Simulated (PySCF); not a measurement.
# C5H6F2GeN2: single-point calculation

System: C5H6F2GeN2.
Method: HF/def2-SVP single-point energy, IEF-PCM benzene (PySCF 2.14.0).

The geometry comes from this level: GFN1-xTB.

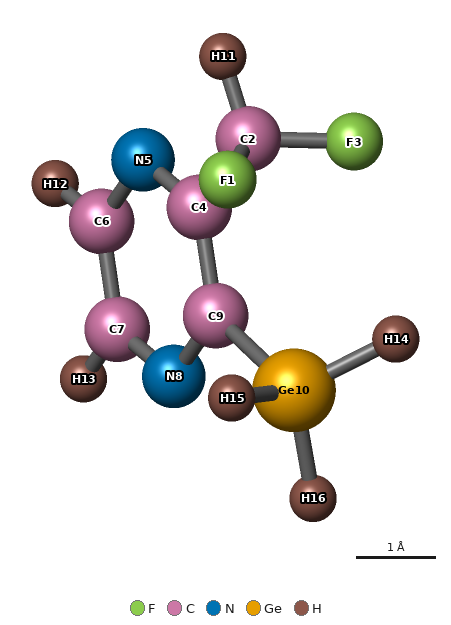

Figure 1. The structure (ball-and-stick view, seen at an oblique angle; atoms are numbered from 1 in the order of the input). Sticks mark near contacts. Bond lengths as drawn: C–C 1.39 to 1.50 Å, C–F 1.35 to 1.36 Å, C–Ge 1.95 Å, C–H 1.08 to 1.10 Å, C–N 1.33 to 1.34 Å and Ge–H 1.49 Å.

### The input
```
{"job": {"xc": "HF", "basis": "def2-SVP", "solvent": "benzene", "kind": "sp"}, "charge": 0, "multiplicity": 1}
F     -1.810189     1.605394    -0.606364
C     -0.863631     1.756884     0.352472
F     -1.478491     1.477070     1.524599
C      0.239148     0.764050     0.122050
N      1.482237     1.227205     0.150177
C      2.446070     0.331575    -0.035527
C      2.161126    -1.010294    -0.238528
N      0.912930    -1.467649    -0.264912
C     -0.071624    -0.577631    -0.087631
Ge    -1.877502    -1.306080    -0.192416
H     -0.546563     2.808587     0.367894
H      3.467717     0.696135    -0.017175
H      2.955132    -1.735634    -0.382864
H     -2.760355    -0.810080     0.895269
H     -2.512677    -0.963231    -1.494127
H     -1.750927    -2.787357    -0.104326
```

The first line tells a small driver script what to run in PySCF; the rest is the geometry in Å.

Run on 1 CPU thread, shared host.

Command:
```bash
OMP_NUM_THREADS=1 python <driver script> task.json out
```

### Log
```
final grid: 146504 points
cycle   1  E = -2575.0843993122  dE =  1.894e+00  |g| = 8.982e-01  |ddm| = 4.483e+00
cycle   2  E = -2575.2511249806  dE = -1.667e-01  |g| = 4.746e-01  |ddm| = 1.208e+00
cycle   3  E = -2575.2925908749  dE = -4.147e-02  |g| = 9.544e-02  |ddm| = 5.120e-01
cycle   4  E = -2575.2955651190  dE = -2.974e-03  |g| = 3.004e-02  |ddm| = 1.662e-01
cycle   5  E = -2575.2958619431  dE = -2.968e-04  |g| = 7.970e-03  |ddm| = 5.065e-02
cycle   6  E = -2575.2958913579  dE = -2.941e-05  |g| = 3.626e-03  |ddm| = 1.420e-02
cycle   7  E = -2575.2958984814  dE = -7.123e-06  |g| = 9.399e-04  |ddm| = 7.836e-03
cycle   8  E = -2575.2958990733  dE = -5.919e-07  |g| = 2.560e-04  |ddm| = 2.333e-03
cycle   9  E = -2575.2958991158  dE = -4.251e-08  |g| = 1.287e-04  |ddm| = 5.670e-04
cycle  10  E = -2575.2958991244  dE = -8.677e-09  |g| = 4.034e-05  |ddm| = 2.455e-04
cycle  11  E = -2575.2958991261  dE = -1.623e-09  |g| = 2.140e-05  |ddm| = 9.750e-05
cycle  12  E = -2575.2958991266  dE = -5.193e-10  |g| = 1.005e-05  |ddm| = 5.652e-05
converged SCF energy = -2575.2958991266
```

### Summary

```json
{"quantity": "outcome", "value": "converged"}
{"quantity": "total energy", "value": "−2575.295899 hartree"}
{"quantity": "HOMO", "value": "−10.14 eV"}
{"quantity": "LUMO", "value": "2.04 eV"}
{"quantity": "dipole moment", "value": "2.93 D"}
{"quantity": "wall time", "value": "7.4 s"}
{"quantity": "peak memory", "value": "0.6 GiB"}
```

Hardware used: one thread of Arm Neoverse V1. The machine was shared with other jobs.
